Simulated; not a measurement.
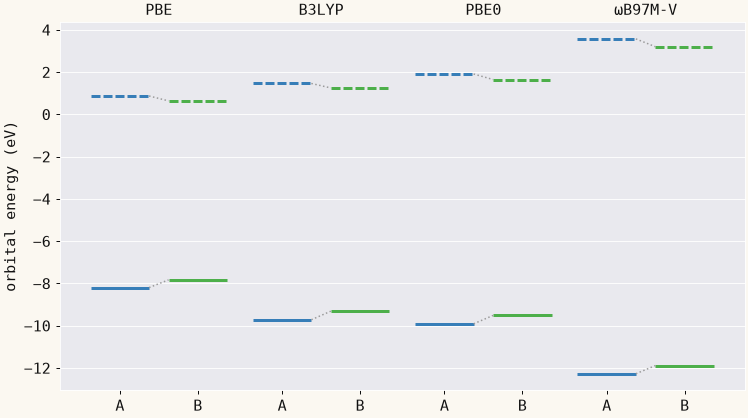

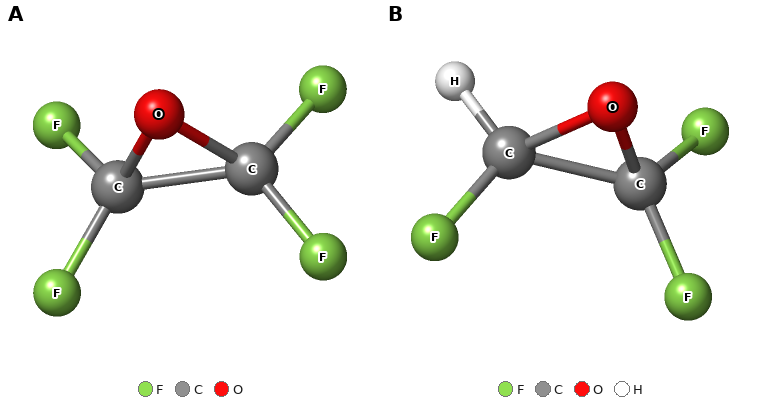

One change: A, C₂F₄O (SMILES FC1(F)OC1(F)F), becomes B, C₂HF₃O (SMILES F[C@H]1OC1(F)F). F on C is replaced by H. HOMO (solid) and LUMO (dashed) computed in def2-TZVPP at PBE0-D4/def2-TZVP geometries, both minima by their frequencies, gas phase. Empty levels above zero depend strongly on the basis.

### What does the change do to HOMO and LUMO?

PBE: the HOMO rises by 0.37 eV, the LUMO falls by 0.23 eV, and the separation goes from 9.07 to 8.47 eV. B3LYP: the HOMO rises by 0.41 eV, the LUMO falls by 0.21 eV, and the separation goes from 11.18 to 10.56 eV. PBE0: the HOMO rises by 0.40 eV, the LUMO falls by 0.26 eV, and the separation goes from 11.82 to 11.16 eV. ωB97M-V: the HOMO rises by 0.39 eV, the LUMO falls by 0.37 eV, and the separation goes from 15.85 to 15.09 eV.

### Do the functionals agree on the effect?

They agree on the direction for both levels; the HOMO shift lies between 0.37 and 0.41 eV and the LUMO shift between −0.37 and −0.21 eV, while the separations themselves differ by up to 6.8 eV between functionals.
